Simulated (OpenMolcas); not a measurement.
**SiF3: single-point calculation**

The run: single-point calculation of SiF3, multiplicity 2, SMILES F[Si](F)F. Method and program: CASPT2/ANO-R1, sfX2C (OpenMolcas 26.06).

The geometry comes from this level: GFN2-xTB.

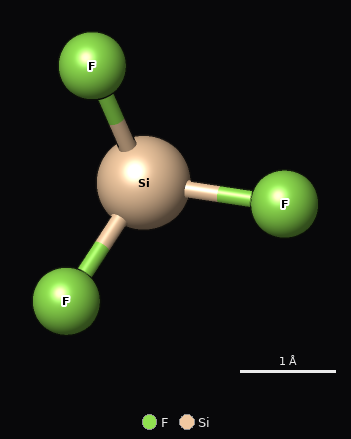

**Figure 1.** The structure as given in the input (ball-and-stick view, seen on its broad side). Bond lengths as drawn: F–Si 1.59 Å.

**Results in brief**

```json
{"quantity": "outcome", "value": "converged"}
{"quantity": "total energy", "value": "−589.037159 hartree"}
{"quantity": "CASSCF energy", "value": "−588.385602 hartree"}
{"quantity": "basis functions", "value": "60"}
{"quantity": "hardware", "value": "1 thread of Intel Xeon @ 2.90GHz (Ice Lake), 64 GiB of memory available, shared host"}
{"quantity": "wall time", "value": "5.1 s"}
{"quantity": "peak memory", "value": "0.085 GiB"}
```

**Input**
```
&GATEWAY
COORD
4
angstrom
F        0.787890      -0.508980       1.119030
Si      -0.325240       0.244050       0.268860
F       -0.962750      -0.889100      -0.646850
F        0.500100       1.154030      -0.741040
BASIS = ANO-R1
GROUP = NoSym
RICD
&SEWARD
&RASSCF
FILEORB = $CurrDir/step2.RasOrb
SPIN = 2
NACTEL = 3 0 0
INACTIVE = 19
RAS2 = 3
ORBLISTING = Nothing
ORBAPPEAR = Compact
&CASPT2
IMAGINARY = 0.2
```

Launch command:
```bash
export MOLCAS_MEM=1860
pymolcas step3.input > step3.log
```

**Log**
```
--- Start Module: gateway ---

                                              &GATEWAY

                       available to each process: 1.9 GB of memory, 1 thread

++    Symmetry information:
      ---------------------

                    Character Table for C1

                             E
                    a        1  x, y, xy, Rz, z, xz, Ry, yz, Rx, I
--

++    Basis set information:
      ----------------------

      Basis set label: F.ANO-R...3S2P1D.

      Electronic valence basis set:
      ------------------
      Associated Effective Charge   9.000000 au
      Associated Actual Charge      9.000000 au
      Nuclear Model: Finite nucleus - Gaussian distribution
        Gaussian exponent, Xi/bohr**(-2):  5.35469E+08

      Shell  nPrim  nBasis  Cartesian Spherical Contaminant
         s      13       3        X
         p       8       2        X
         d       4       1                 X

      Basis set label: SI.ANO-R...4S3P1D.

      Electronic valence basis set:
      ------------------
      Associated Effective Charge  14.000000 au
      Associated Actual Charge     14.000000 au
      Nuclear Model: Finite nucleus - Gaussian distribution
        Gaussian exponent, Xi/bohr**(-2):  4.34677E+08

      Shell  nPrim  nBasis  Cartesian Spherical Contaminant
         s      16       4        X
         p      11       3        X
         d       7       1                 X

      Basis set label: F.ANO-R...3S2P1D.

      Electronic valence basis set:
      ------------------
      Associated Effective Charge   9.000000 au
      Associated Actual Charge      9.000000 au
      Nuclear Model: Finite nucleus - Gaussian distribution
        Gaussian exponent, Xi/bohr**(-2):  5.35469E+08

      Shell  nPrim  nBasis  Cartesian Spherical Contaminant
         s      13       3        X
         p       8       2        X
         d       4       1                 X
--

++    Molecular structure info:
      -------------------------

                    ************************************************
                    **** Cartesian Coordinates / bohr, angstrom ****
                    ************************************************

     Center  Label                x              y              z                     x              y              z
        1      F1               1.488896      -0.961833       2.114660              0.787890      -0.508980       1.119030
        2      SI2             -0.614615       0.461188       0.508072             -0.325240       0.244050       0.268860
        3      F3              -1.819334      -1.680155      -1.222369             -0.962750      -0.889100      -0.646850
        4      F4               0.945052       2.180801      -1.400363              0.500100       1.154030      -0.741040

                    ***************************************
                    *    InterNuclear Distances / bohr    *
                    ***************************************

               1 F1            2 SI2           3 F3            4 F4
    1 F1       0.000000
    2 SI2      3.005141        0.000000
    3 F3       4.753540        3.005183        0.000000
    4 F4       4.746293        3.005287        4.751894        0.000000

                    *******************************************
                    *    InterNuclear Distances / angstrom    *
                    *******************************************

               1 F1            2 SI2           3 F3            4 F4
    1 F1       0.000000
    2 SI2      1.590252        0.000000
    3 F3       2.515465        1.590274        0.000000
    4 F4       2.511630        1.590329        2.514594        0.000000
--

            Nuclear Potential Energy            176.93354289 au

--- Stop Module: gateway /rc=_RC_ALL_IS_WELL_ ---
--- Module gateway spent 1 second ---

--- Start Module: seward ---

                                              &SEWARD

                       available to each process: 1.9 GB of memory, 1 thread

               SEWARD will generate:
                  Multipole Moment integrals up to order  2
                  Kinetic Energy integrals
                  Nuclear Attraction integrals (finite nuclei - Gaussian type)
                  One-Electron Hamiltonian integrals
                  Velocity integrals
                  Relativistic X2C integrals
                  Orbital angular momentum around ( -0.0649   0.0487   0.0537 )
                  Velocity quadrupole around ( -0.0649   0.0487   0.0537 )
                  Atomic mean-field integrals
                  RI decomposed two-electron repulsion integrals stored Cholesky style
                   - acCD auxiliary basis
                   - CD Threshold:   1.00E-04

                   Integrals are discarded if absolute value <: 1.00E-14
                   Integral cutoff threshold is set to       <: 1.00E-16

            Nuclear Potential Energy            176.93354289 au

      Basis set specifications :
      Symmetry species         a
      Basis functions           60

--- Stop Module: seward /rc=_RC_ALL_IS_WELL_ ---
--- Module seward spent 1 second ---

--- Start Module: rasscf ---

                                              &RASSCF

                       available to each process: 1.9 GB of memory, 1 thread

      Header of the ONEINT file:
      --------------------------

      OrdInt status: non-squared

      Cartesian coordinates in angstrom:
      -----------------------------------------------------
      No.  Label        X            Y            Z
      -----------------------------------------------------
       1   F1         0.78789000  -0.50898000   1.11903000
       2   SI2       -0.32524000   0.24405000   0.26886000
       3   F3        -0.96275000  -0.88910000  -0.64685000
       4   F4         0.50010000   1.15403000  -0.74104000
      -----------------------------------------------------
      Nuclear repulsion energy =  176.93354289

++    Wave function specifications:
      -----------------------------

      Number of closed shell electrons          38
      Number of electrons in active shells       3
      Max number of holes in RAS1 space          0
      Max nr of electrons in RAS3 space          0
      Number of inactive orbitals               19
      Number of active orbitals                  3
      Number of secondary orbitals              38
      Spin quantum number                      0.5
      State symmetry                             1
--

++    Orbital specifications:
      -----------------------

      Symmetry species                           1
                                                 a
      Frozen orbitals                            0
      Inactive orbitals                         19
      Active orbitals                            3
      RAS1 orbitals                              0
      RAS2 orbitals                              3
      RAS3 orbitals                              0
      Secondary orbitals                        38
      Deleted orbitals                           0
      Number of basis functions                 60
--

++    CI expansion specifications:
      ----------------------------

      Number of CSFs                             8
      Number of determinants                     9
      Number of root(s) required                 1
      Root chosen for geometry opt.              1
      CI root used                               1

      highest root included in the CI            1
      max. size of the explicit Hamiltonian      8
--

++    Optimization specifications:
      ----------------------------

      RASSCF algorithm: LK RI/DF
      Maximum number of macro iterations       200
      Maximum number of SX iterations          100
      Threshold for RASSCF energy            1.000E-08
      Threshold for max MO rotation          1.000E-01
      Threshold for max BLB element          1.000E-04
      Level shift parameter                  5.000E-01
      Make Quasi-Newton update
--

      The MO-coefficients are taken from the file:
      step2.RasOrb
      Title: RASSCF average (pseudo-natural) orbitals

      Total molecular charge    0.00

      ************************************************************************************************************************
      *                                            Wave function control section                                             *
      ************************************************************************************************************************

                                         RASSCF iterations: Energy and convergence statistics
                                         ----------------------------------------------------

          iter iter root      energy       change     param      element    value   shift minimum  type update hh:mm:ss
 Nr of preliminary CI iterations:   1
        1   1    4    1  -588.38560245    0.00E+00  -1.00E-05   19  30 1  2.39E-06   0.10   0.00    SX    NO    0:00:00
        2   1    3    1  -588.38560245   -8.67E-11  -7.73E-06   12  45 1  1.24E-06   0.10   0.00    SX    NO    0:00:00
        3   1    3    1  -588.38560245   -2.54E-11  -6.06E-06   17  37 1  6.99E-07   0.10   0.00    SX    NO    0:00:00
        4   1    3    1  -588.38560245   -1.06E-11  -4.57E-06   11  43 1  4.13E-07   0.10   0.00    SX    NO    0:00:00
      Convergence after  4 iterations
        5   1    3    1  -588.38560245   -5.80E-12  -4.57E-06   12  45 1 -2.25E-07   0.10   0.00    SX    NO    0:00:00

      ************************************************************************************************************************
                                                      Wave function printout:
                       occupation of active orbitals, and spin coupling of open shells (u,d: Spin up or down)
      ************************************************************************************************************************

      Note: transformation to natural orbitals
      has been made, which may change the order of the CSFs.

      printout of CI-coefficients larger than  0.05 for root  1
      energy=    -588.385602
      conf/sym  111     Coeff  Weight
             1  2u0   0.99658 0.99318
             8  0u2   0.07370 0.00543

      Natural orbitals and occupation numbers for root  1
      sym 1:   1.986885   1.000560   0.012555

      ************************************************************************************************************************
      *                                                    Final results                                                     *
      ************************************************************************************************************************

++    Final optimization conditions:
      ------------------------------

      Average CI energy                            -588.38560245
      RASSCF energy for state  1                   -588.38560245
      Super-CI energy                                -0.00000000
      RASSCF energy change                           -0.00000000
      Max change in MO coefficients              -4.694E-06
      Max non-diagonal density matrix element    -4.568E-06
      Maximum BLB matrix element                 -2.248E-07
      (orbital pair  12,  45 in symmetry   1)
      Norm of electronic gradient            1.241E-06
--

      Final state energy(ies):
      ------------------------

::    RASSCF root number  1 Total energy:   -588.38560245
      Von Neumann Entropy (Root   1) =  0.55523

      Mulliken population analysis for root number:  1
      -----------------------------------------------

++    Molecular charges:
      ------------------

      Mulliken charges per centre
      ---------------------------

                F1      SI2     F3      F4
      Total    9.3814 12.8787  9.3814  9.3586

      N-E     -0.3814  1.1213 -0.3814 -0.3586

      Total electronic charge=   41.000000

      Total            charge=   -0.000000
--

      Expectation values of various properties for root number:  1
      -----------------------------------------------------------

++    Molecular properties:
      ---------------------

      Charge (e):
                      =   -0.0000
      Dipole Moment (debye):
      Origin of the operator (angstrom)=   -0.0344    0.0258    0.0284
                   X= -1.4226E+00               Y=  1.1636E+00               Z=  1.1518E+00           Total=  2.1690E+00
      Quadrupole Moment (debye*angstrom):
      Origin of the operator (angstrom)=   -0.0344    0.0258    0.0284
                  XX= -2.7555E+01              XY= -1.3702E+00              XZ= -1.6032E+00              YY= -2.8298E+01
                  YZ=  1.0997E+00              ZZ= -2.8108E+01
      In traceless form (debye*angstrom)
                  XX=  6.4840E-01              XY= -2.0554E+00              XZ= -2.4048E+00              YY= -4.6680E-01
                  YZ=  1.6496E+00              ZZ= -1.8160E-01
--

      Mulliken spin population analysis for root number:  1
      ---------------------------------------------------

++    Molecular charges:
      ------------------

      Mulliken spin population per centre
      ---------------------------

                F1      SI2     F3      F4
      Total    0.0373  0.8737  0.0373  0.0517

      Total electronic spin=    1.000000
--

      LoProp population analysis for root number:  1
      -----------------------------------------------

++    LoProp analysis:
      ----------------

++    Static properties:
      ------------------

      LoProp Charges per center

                   F1       SI2      F3       F4
      Nuclear      9.0000  14.0000   9.0000   9.0000
      Electronic  -9.4577 -12.6453  -9.4576  -9.4394

      Total       -0.4577   1.3547  -0.4576  -0.4394
--

      Natural Bond Order analysis for root number:  1

++    Natural Bond Order analysis
      ---------------------------
      Based on LoProp computed density
      -------------------------------------------------------------------------------------
      Atom A       Atom B       Bond Order
      -------------------------------------------------------------------------------------
      NBO located      1.000 non-bonded electrons on atom F1
      NBO located      0.994 non-bonded electrons on atom SI2
      NBO located      1.000 non-bonded electrons on atom SI2
      NBO located      0.998 non-bonded electrons on atom SI2
      NBO located      0.998 non-bonded electrons on atom SI2
      NBO located      0.998 non-bonded electrons on atom SI2
      NBO located      1.000 non-bonded electrons on atom F3
      NBO located      1.000 non-bonded electrons on atom F4
      The remaining   13.583 electrons are to be considered as diffuse
--

--

      Average orbitals are written to the RASORB file
      Natural orbitals for root   1 are written to the RASORB.1 file
      Spin density orbitals for root   1 are written to the SPDORB.1 file

--- Stop Module: rasscf /rc=_RC_ALL_IS_WELL_ ---
--- Module rasscf spent 1 second ---

--- Start Module: caspt2 ---

                                              &CASPT2

                       available to each process: 1.9 GB of memory, 1 thread

++    Wave function specifications:
      -----------------------------

      Number of closed shell electrons          28
      Number of electrons in active shells       3
      Max number of holes in RAS1 space          0
      Max number of electrons in RAS3 space      0
      Number of inactive orbitals               14
      Number of active orbitals                  3
      Number of secondary orbitals              38
      Spin quantum number                      0.5
      State symmetry                             1
      Number of CSFs                             8
      Number of CASSCF root(s) available         1
      CASPT2 state passed to geometry opt.       1
      A file JOBMIX will be created
      This is a CASSCF or RASSCF reference function
--

++    Orbital specifications:
      -----------------------

      Symmetry species                           1
                                                 a
      Frozen orbitals                            5
      Inactive orbitals                         14
      Active orbitals                            3
      Secondary orbitals                        38
      Deleted orbitals                           0
      Number of basis functions                 60
--

++    CASPT2 specifications:
      ----------------------

      Type of calculation                        SS-CASPT2
      Fock operator                              state-specific
      IPEA shift                                 0.25
      Real shift                                 0.00
      Imaginary shift                            0.20
      The input orbitals will be transformed to quasi-canonical
--

--------------------------------------------------------------------------------
 Estimated memory requirements:
  POLY3 :                   250248
  RHS:                      417710
  SIGMA :                   405610
  PRPCTL:                        0
 Available workspace:    232488049

++ CASPT2 computation for group   1

********************************************************************************
 Multi-State initialization phase begins for group   1
--------------------------------------------------------------------------------
********************************************************************************
 Compute H0 matrices for state    1
--------------------------------------------------------------------------------
--------------------------------------------------------------------------------
 H0 matrices have been computed.

********************************************************************************
  CASPT2 EQUATION SOLUTION
--------------------------------------------------------------------------------

  Total nr of CASPT2 parameters:
   Before reduction:      243208
   After  reduction:      238670

 Variance of |WF0>:       3.6464561405

 The contributions to the second order correlation energy in atomic units.
-----------------------------------------------------------------------------------------------------------------------------
  IT.      VJTU        VJTI        ATVX        AIVX        VJAI        BVAT        BJAT        BJAI        TOTAL       RNORM
-----------------------------------------------------------------------------------------------------------------------------
   1    -0.000396   -0.000708   -0.000529   -0.042437   -0.022475   -0.007227   -0.048547   -0.525536   -0.647856    0.018884
   2    -0.000423   -0.000757   -0.000550   -0.043559   -0.022735   -0.007316   -0.048815   -0.526032   -0.650186    0.003270
   3    -0.000424   -0.000761   -0.000552   -0.043594   -0.022720   -0.007318   -0.048787   -0.525988   -0.650143    0.000710
   4    -0.000425   -0.000763   -0.000552   -0.043580   -0.022713   -0.007314   -0.048776   -0.525963   -0.650086    0.000139
   5    -0.000425   -0.000763   -0.000552   -0.043579   -0.022713   -0.007314   -0.048778   -0.525963   -0.650087    0.000031
   6    -0.000425   -0.000763   -0.000552   -0.043579   -0.022713   -0.007314   -0.048778   -0.525964   -0.650089    0.000007
   7    -0.000425   -0.000763   -0.000552   -0.043579   -0.022713   -0.007314   -0.048778   -0.525964   -0.650089    0.000002
-----------------------------------------------------------------------------------------------------------------------------

  FINAL CASPT2 RESULT:

      Reference energy:        -588.3856024525
      E2 (Non-variational):      -0.6500890246
      Shift correction:          -0.0014674069
      E2 (Variational):          -0.6515564315
      Total energy:            -589.0371588840
      Residual norm:              0.0000003203
      Reference weight:           0.87691

      Contributions to the CASPT2 correlation energy
      Active & Virtual Only:         -0.0078659506
      One Inactive Excited:          -0.0927829662
      Two Inactive Excited:          -0.5494401079

++ Denominators, etc.
--------------------------------------------------------------------------------------------------------------
 Report on small energy denominators, large coefficients, and large energy contributions.
CASE  SYMM ACTIVE-MIX  NON-ACTIVE INDICES          DENOMINATOR     RHS VALUE       COEFFICIENT     CONTRIBUTION
--

   (Skipping property calculation,
    use PROP keyword to activate)
--

  Total CASPT2 energies:
::    CASPT2 Root  1     Total energy:   -589.03715888

  A NEW JOBIPH FILE NAMED 'JOBMIX' IS PREPARED.
********************************************************************************
--- Stop Module: caspt2 /rc=_RC_ALL_IS_WELL_ ---

.##################.
.# Happy landing! #.
.##################.

    Timing: Wall=4.78 User=4.16 System=0.59
```
